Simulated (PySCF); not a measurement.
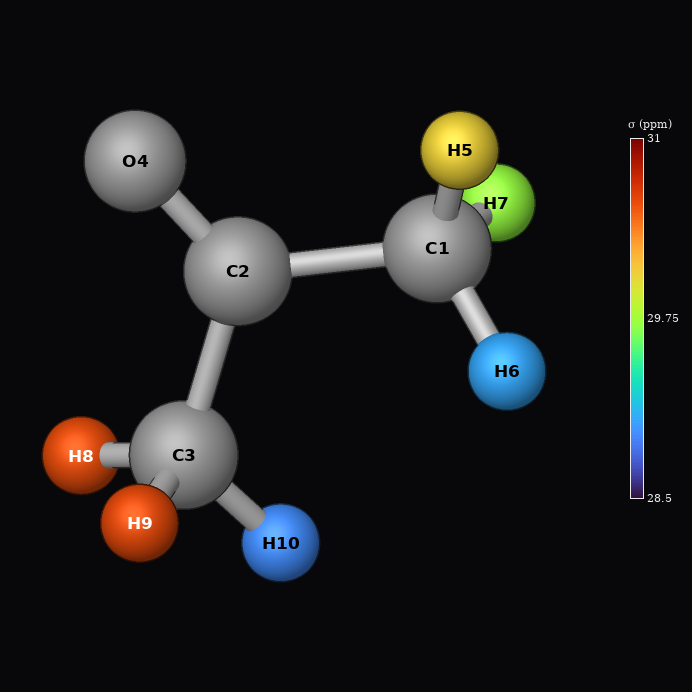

Atoms are coloured by their isotropic NMR shieldings (H only, the others grey). Geometry: a frame of a GFN2-xTB molecular-dynamics simulation, not a minimum. Properties computed with GIAO PBE0/pcSseg-1 NMR shielding, non-relativistic, gas phase (PySCF 2.14.0).

Question: Which H atom is the most shielded (lowest chemical shift)?

Answer: H9 (30.55 ppm).

Question: Which H atom is the least shielded (highest chemical shift)?

Answer: H10 (28.95 ppm).

Question: How wide is the range of H shifts?

Answer: 1.60 ppm.

List the isotropic NMR shieldings of the H atoms.

```csv
atom,σ (ppm)
H5,30.06
H6,29.06
H7,29.72
H8,30.54
H9,30.55
H10,28.95
```

Run time: the PBE0/pcSseg-1 NMR shielding run behind this (10 atoms in its input) took 7.4 s on one thread of Arm Neoverse N1, with a peak memory of 0.47 GiB. The host was shared with other jobs, which can slow a run.
